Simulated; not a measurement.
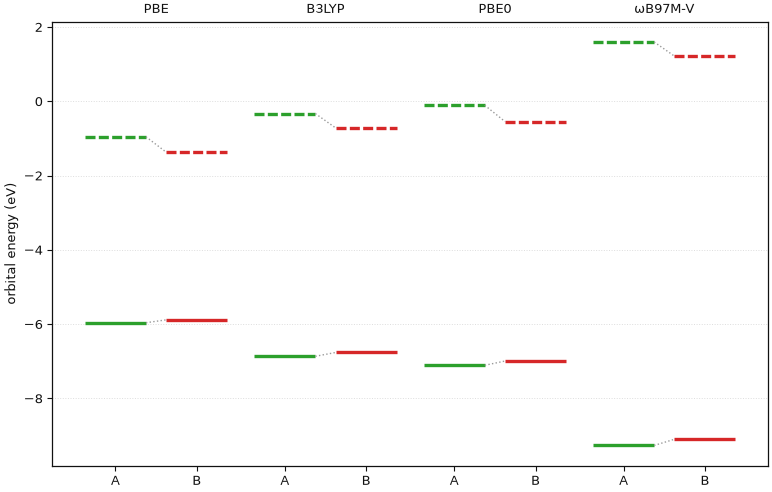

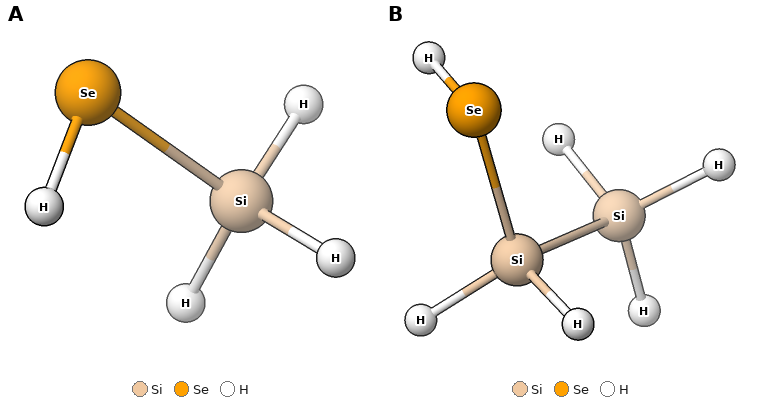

One change: A, SiH₄Se (SMILES [SiH3][SeH]), becomes B, Si₂H₆Se (SMILES [SiH3][SiH2][SeH]). H on Si is replaced by SiH₃. HOMO (solid) and LUMO (dashed) computed in def2-TZVPP at PBE0-D4/def2-TZVP geometries, both minima by their frequencies, gas phase. Empty levels above zero depend strongly on the basis.

**What does the change do to HOMO and LUMO?**

PBE: the HOMO rises by 0.08 eV, the LUMO falls by 0.42 eV, and the separation goes from 5.01 to 4.51 eV. B3LYP: the HOMO rises by 0.10 eV, the LUMO falls by 0.39 eV, and the separation goes from 6.54 to 6.05 eV. PBE0: the HOMO rises by 0.11 eV, the LUMO falls by 0.44 eV, and the separation goes from 7.00 to 6.45 eV. ωB97M-V: the HOMO rises by 0.17 eV, the LUMO falls by 0.38 eV, and the separation goes from 10.86 to 10.32 eV.

**Do the functionals agree on the effect?**

They agree on the direction for both levels; the HOMO shift lies between 0.08 and 0.17 eV and the LUMO shift between −0.44 and −0.38 eV, while the separations themselves differ by up to 5.9 eV between functionals.
